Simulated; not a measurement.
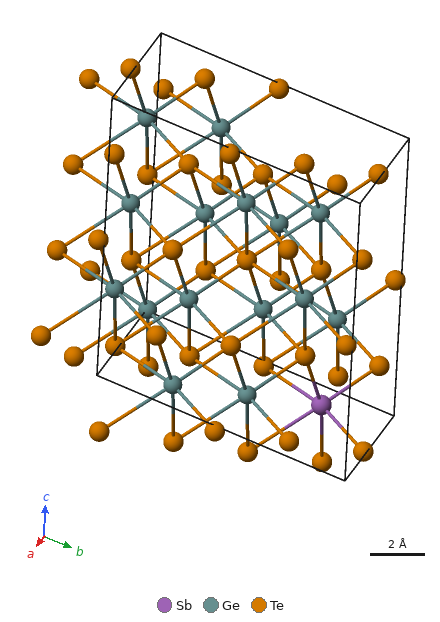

The input geometry (ball-and-stick view of the cell of the calculation, seen slightly off an axis; bonded neighbours outside the cell are drawn too). Near neighbours in the crystal (not all of them lie inside the picture): Sb has 6 Te at 2.82 to 3.31 Å; Ge has 6 Te at 2.82 to 3.31 Å; Te has 6 Ge at 2.82 to 3.31 Å; Te has 5 Ge at 2.82 to 3.31 Å and 1 Sb at 2.82 to 3.31 Å.

## Ge15SbTe16: single-point calculation (part 1 of 2)

The run: single-point calculation of Ge15SbTe16 (R3m, 32 atoms in the cell). Method and program: DFT PBE+D3(BJ), scalar-relativistic, plane waves, PAW, no spin polarisation.

The structure was built on a prototype by a generator; it need not be a known phase. Figures and captions count atoms from 1; the log counts them from 0 in places.

### Input file
```yaml
crystal:
  lattice:
    - [8.40365914, -4.85185486, -3.6903051]
    - [-8.40365914, -4.85185486, -3.6903051]
    - [0.0, 9.70370973, -3.6903051]
  atoms:
    - { symbol: Sb, position: [0.25777681, 0.75777681, 0.00777681] }
    - { symbol: Ge, position: [0.00777681, 0.75777681, 0.25777681] }
    - { symbol: Ge, position: [0.75777681, 0.75777681, 0.50777681] }
    - { symbol: Ge, position: [0.50777681, 0.50777681, 0.00777681] }
    - { symbol: Ge, position: [0.50777681, 0.75777681, 0.75777681] }
    - { symbol: Ge, position: [0.25777681, 0.50777681, 0.25777681] }
    - { symbol: Ge, position: [0.00777681, 0.50777681, 0.50777681] }
    - { symbol: Ge, position: [0.75777681, 0.25777681, 0.00777681] }
    - { symbol: Ge, position: [0.75777681, 0.50777681, 0.75777681] }
    - { symbol: Ge, position: [0.50777681, 0.25777681, 0.25777681] }
    - { symbol: Ge, position: [0.25777681, 0.25777681, 0.50777681] }
    - { symbol: Ge, position: [0.00777681, 0.00777681, 0.00777681] }
    - { symbol: Ge, position: [0.00777681, 0.25777681, 0.75777681] }
    - { symbol: Ge, position: [0.75777681, 0.00777681, 0.25777681] }
    - { symbol: Ge, position: [0.50777681, 0.00777681, 0.50777681] }
    - { symbol: Ge, position: [0.25777681, 0.00777681, 0.75777681] }
    - { symbol: Te, position: [0.72122319, 0.22122319, 0.47122319] }
    - { symbol: Te, position: [0.47122319, 0.22122319, 0.72122319] }
    - { symbol: Te, position: [0.22122319, 0.22122319, 0.97122319] }
    - { symbol: Te, position: [0.97122319, 0.97122319, 0.47122319] }
    - { symbol: Te, position: [0.97122319, 0.22122319, 0.22122319] }
    - { symbol: Te, position: [0.72122319, 0.97122319, 0.72122319] }
    - { symbol: Te, position: [0.47122319, 0.97122319, 0.97122319] }
    - { symbol: Te, position: [0.22122319, 0.72122319, 0.47122319] }
    - { symbol: Te, position: [0.22122319, 0.97122319, 0.22122319] }
    - { symbol: Te, position: [0.97122319, 0.72122319, 0.72122319] }
    - { symbol: Te, position: [0.72122319, 0.72122319, 0.97122319] }
    - { symbol: Te, position: [0.47122319, 0.47122319, 0.47122319] }
    - { symbol: Te, position: [0.47122319, 0.72122319, 0.22122319] }
    - { symbol: Te, position: [0.22122319, 0.47122319, 0.72122319] }
    - { symbol: Te, position: [0.97122319, 0.47122319, 0.97122319] }
    - { symbol: Te, position: [0.72122319, 0.47122319, 0.22122319] }
basis:
  ecutwfc: 420
kpoints:
  mp_grid: { grid: [3, 3, 3] }
hamiltonian:
  xc: pbe
  dispersion: d3bj
scf:
  occupations: { method: gaussian, width: 0.1 }
output:
  forces: true
  stress: true
  eigenvalues: true
```

Run on 8 threads of AMD EPYC (Zen 5), 32 GiB of memory available, shared host.

Launch command:
```bash
dft run input.yaml --threads 8 --pin off --max-ram 22528MiB --backend cpu --events-out ev --progress --plain --runs-dir out
```

### Log
```
Engine: dft, x86_64-unknown-linux-gnu
Pseudopotentials: kind: paw
Pseudopotential: Sb, paw, valence charge 15, recommended cutoff 420 eV (normal), Sb.paw
Pseudopotential: Ge, paw, valence charge 14, recommended cutoff 420 eV (normal), Ge.paw
Pseudopotential: Te, paw, valence charge 16, recommended cutoff 420 eV (normal), Te.paw
Functional definition: PBE
  parameter kappa = 0.804
  parameter beta = 0.06672455060314922
  exchange = pbe_x(kappa = kappa, mu = beta*pi^2/3)
  correlation = pbe_c(beta = beta)
Crystal: 32 atoms, lattice volume = 902.796 Å³
Basis set: ecut = 420 eV, 17665 PW (Γ), exchange–correlation on 144×144×144 points (8 copies of the dense FFT grid, shifted against one another)
Bands: 289, of which v1, the nominal top of the filled ones, is band 241 counted from 1 (240 counted from 0)
Symmetry: 6 space group operations
Space group: R3m (ITA 160), of the structure as read, at distance tolerance 9.7e-5 Å
k-points: 6 of 27 (time reversal used)
Non-local potential: Sb, projectors of the file, l = 0: 2, l = 1: 2, l = 2: 2, l = 3: 2
Non-local potential: Ge, projectors of the file, l = 0: 2, l = 1: 2, l = 2: 3, l = 3: 1
Non-local potential: Te, projectors of the file, l = 0: 2, l = 1: 2, l = 2: 2, l = 3: 2
PAW form: soft (Blöchl's): semilocal exchange-correlation on the pseudo side does not see the compensation charge
PAW one-centre angular grid: Sb, 590 points (default); XC on 64 Gauss nodes
PAW one-centre angular grid: Ge, 590 points (default); XC on 64 Gauss nodes
PAW one-centre angular grid: Te, 590 points (default); XC on 64 Gauss nodes
Initial density: superposition of atomic densities (neutral atoms: chi_scale 0, normalization atom), corrected by the library's trained network
Initial wavefunctions: pseudopotential atomic-orbital guess
Functional: x = pbe(κ = 0.804, μ = 0.2195149727645171), c = pbe(β = 0.06672455060314922)
SCF iter   1: F=—  HF=-182603.171069 eV  |F-HF|=—  |Δ(HF+E_count)|=         —  Δρ=1.78e-3  dr2=5.78e-2  ethr=1.77e-3  ⟨swp⟩=6.2  Hψ=6474  notcnv=0  defer=16
preconditioner: auto → Kerker (q_TF=auto, 2.457 Å⁻¹)  [metal: Δε(μ)=0.078 eV  Ē_g=8.338 eV  σ=0.100 eV  W_gap=0.42  n_scr=218 (ndim 8)  ℏωp=15.7 eV  f_vac=0.009  D(μ)=6.89/eV (n_scr^D=18)]
SCF iter   2: F=—  HF=-182603.145921 eV  |F-HF|=—  |Δ(HF+E_count)|=   2.51e-2  Δρ=1.04e-3  dr2=2.27e-2  ethr=1.20e-5  ⟨swp⟩=2.0  Hψ=2960  notcnv=0  defer=19
SCF iter   3: F=—  HF=-182603.143015 eV  |F-HF|=—  |Δ(HF+E_count)|=   2.91e-3  Δρ=2.68e-4  dr2=1.67e-3  ethr=4.72e-6  ⟨swp⟩=3.0  Hψ=2650  notcnv=0  defer=19
SCF iter   4: F=—  HF=-182603.142611 eV  |F-HF|=—  |Δ(HF+E_count)|=   4.04e-4  Δρ=1.36e-4  dr2=4.82e-4  ethr=3.48e-7  ⟨swp⟩=2.0  Hψ=2487  notcnv=0  defer=19
SCF iter   5: F=—  HF=-182603.142574 eV  |F-HF|=—  |Δ(HF+E_count)|=   3.71e-5  Δρ=5.43e-5  dr2=6.91e-5  ethr=1.00e-7  ⟨swp⟩=2.0  Hψ=2491  notcnv=0  defer=19
SCF iter   6: F=—  HF=-182603.142525 eV  |F-HF|=—  |Δ(HF+E_count)|=   4.96e-5  Δρ=3.22e-5  dr2=1.67e-5  ethr=1.44e-8  ⟨swp⟩=2.0  Hψ=2104  notcnv=0  defer=19
SCF iter   7: F=—  HF=-182603.142522 eV  |F-HF|=—  |Δ(HF+E_count)|=   2.95e-6  Δρ=1.24e-5  dr2=3.47e-6  ethr=3.47e-9  ⟨swp⟩=2.0  Hψ=2101  notcnv=0  defer=19
SCF iter   8: F=—  HF=-182603.142522 eV  |F-HF|=—  |Δ(HF+E_count)|=   2.51e-7  Δρ=3.58e-6  dr2=2.52e-7  ethr=7.22e-10  ⟨swp⟩=2.0  Hψ=1915  notcnv=0  defer=19
SCF iter   9: F=-182603.142522 eV  HF=-182603.142522 eV  |F-HF|=1.44e-8  |Δ(HF+E_count)|=   5.27e-8  Δρ=1.42e-6  dr2=3.70e-8  ethr=2.08e-11  ⟨swp⟩=11.5  Hψ=8457  notcnv=0
WARN: dispersion: an atom stands within reach of a switch of its C6 between two reference coordination numbers of its element: through that C6 alone, e_disp changes by 0.025 eV or more while the distances to its neighbours run over a stretch of 0.05 Å that contains this geometry (sites counted from 0 in the run's list of atoms or, in a supercell that it derives, in that cell's: here a list of 32) — site 1 (Ge): coordination number 3.356 (about 3.08 to 3.63 with every neighbour 0.05 Å farther or nearer), switch near 3.408 between the references 2.919 (weight 0.60) and 3.897 (weight 0.40), e_disp changing by some 0.04 eV; site 2 (Ge): coordination number 3.346 (about 3.07 to 3.62 with every neighbour 0.05 Å farther or nearer), switch near 3.408 between the references 2.919 (weight 0.62) and 3.897 (weight 0.38), e_disp changing by some 0.04 eV; site 3 (Ge): coordination number 3.356 (about 3.08 to 3.63 with every neighbour 0.05 Å farther or nearer), switch near 3.408 between the references 2.919 (weight 0.60) and 3.897 (weight 0.40), e_disp changing by some 0.04 eV; site 4 (Ge): coordination number 3.356 (about 3.08 to 3.63 with every neighbour 0.05 Å farther or nearer), switch near 3.408 between the references 2.919 (weight 0.60) and 3.897 (weight 0.40), e_disp changing by some 0.04 eV; and 11 more; some 0.57 eV in sum. This is how the published method behaves, and the energy and the forces stay consistent. Where you compare this geometry's total energy with another's, compare their components.e_disp too, and, where the geometries are yours to choose, keep both on one side of the switch, which a site's coordination number tells: a relaxation that ends in reach of it can search the other side under relax.adjacent_minimum: search, except where no move that the cell, the constraints and the symmetry allow carries the atom there
SCF 1 converged in 9 iterations: F = -182603.142522 eV  dr2 = 3.70e-8
  greatest PAW one-centre occupation: 0.998 electrons in one spin orbital (limit 2), on the Ge atom at site 1 (counted from 0), in its partial waves of l = 2
```

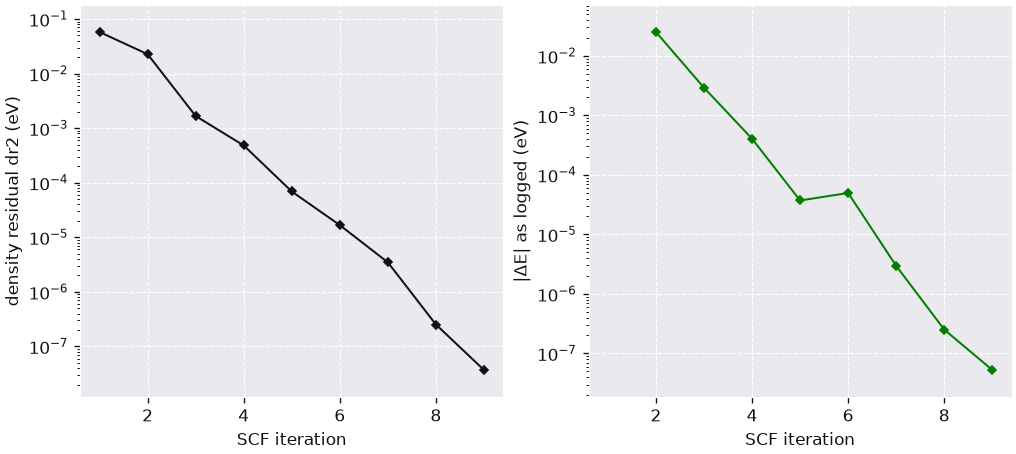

Convergence of the self-consistent field: density residual dr2 and size of the energy change against the SCF iteration. The residual falls at every step.

```
SCF converged after 9 iterations
Free energy (F): -182603.142522 eV
Harris-Foulkes:  -182603.142522 eV  (|F-HF|=1.44e-8)
Internal energy: -182603.106253 eV  (E = F + TS)
E sigma→0 (E₀):  -182603.124387 eV
Entropy (-TS):   -0.036269 eV (-1.133 meV/atom)
Fermi energy:    9.600390 eV
--- Per-component energies (eV) ---
  E_band       = -6524.216689
  E_kinetic    = 4732.343111
  E_local      = -56951.888245  (includes V_loc(G=0)·N_el)
  E_nonlocal   = 1607.333263
  E_hartree    = 28968.384732
  E_xc         = -3254.431858
  E_vxc        = -2719.791437  (∫ρ·V_xc dr)
  E_paw        = -109395.515003  (= ΣΔE_a)
  E_vpaw       = -11128.979823  (= ΣTr[D̂ρ^β])
  E_aug_tail   = 0.001881  (compensation charges beyond the density's cutoff)
  E_ewald      = -48296.674795
  E_disp       = -12.659340  (pairwise vdW)
  E_smearing   = -0.036269  (= −TS)
  E_closure    = 0.000000  (closes the sum)
  Σ components = -182603.142522   (vs F -182603.142522, Δ=0.00e0)
--- Forces (eV/Å), atoms counted from 1 ---
  atom   1  Sb     0.00000000    -0.00000000     1.17501273
  atom   2  Ge    -0.01519741     0.12471738     0.14751514
  atom   3  Ge    -0.05682371    -0.03280718     0.19467815
  atom   4  Ge     0.11560712    -0.04919734     0.14751514
  atom   5  Ge     0.10040971    -0.07552004     0.14751514
  atom   6  Ge     0.01519741     0.12471738     0.14751514
  atom   7  Ge     0.00000000    -0.02418466     0.11473869
  atom   8  Ge     0.00000000     0.06561437     0.19467815
  atom   9  Ge    -0.02094453     0.01209233     0.11473869
  atom  10  Ge    -0.02398070    -0.01384527     0.03419539
  atom  11  Ge     0.05682371    -0.03280718     0.19467815
  atom  12  Ge    -0.11560712    -0.04919734     0.14751514
  atom  13  Ge     0.02094453     0.01209233     0.11473869
  atom  14  Ge     0.02398070    -0.01384527     0.03419539
  atom  15  Ge     0.00000000     0.02769053     0.03419539
  atom  16  Ge    -0.10040971    -0.07552004     0.14751514
  atom  17  Te     0.00000000     0.00000000    -0.09079935
  atom  18  Te     0.01059626     0.02544477    -0.09885267
  atom  19  Te    -0.00352313    -0.00203408    -0.09696705
  atom  20  Te     0.01673768    -0.02189901    -0.09885267
  atom  21  Te     0.02733394    -0.00354575    -0.09885267
  atom  22  Te    -0.01059626     0.02544477    -0.09885267
  atom  23  Te     0.00000000    -0.60213378    -0.56303731
  atom  24  Te     0.00000000     0.00406816    -0.09696705
  atom  25  Te    -0.52146315     0.30106689    -0.56303731
  atom  26  Te    -0.00103922    -0.00059999    -0.14234687
  atom  27  Te     0.00352313    -0.00203408    -0.09696705
  atom  28  Te    -0.01673768    -0.02189901    -0.09885267
  atom  29  Te     0.52146315     0.30106689    -0.56303731
  atom  30  Te     0.00103922    -0.00059999    -0.14234687
  atom  31  Te     0.00000000     0.00119999    -0.14234687
  atom  32  Te    -0.02733394    -0.00354575    -0.09885267
  max |Σ_I F_I| component: 2.88e-5 eV/Å
--- Stress (GPa, compression-positive) ---
        1.309612       0.000000       0.000000
        0.000000       1.309612       0.000000
        0.000000       0.000000       1.217528
  P = ⅓ Tr σ = 1.2789 GPa (12.789 kbar)
--- Band table (eV; the first three rows and the last of 6) ---
```

Timing: the PBE+D3(BJ) single point behind this (32 atoms in its input) needed 11 s on 8 threads of AMD EPYC 9R45 (Zen 5). The machine was shared, so the time is rough. The program was a development build.
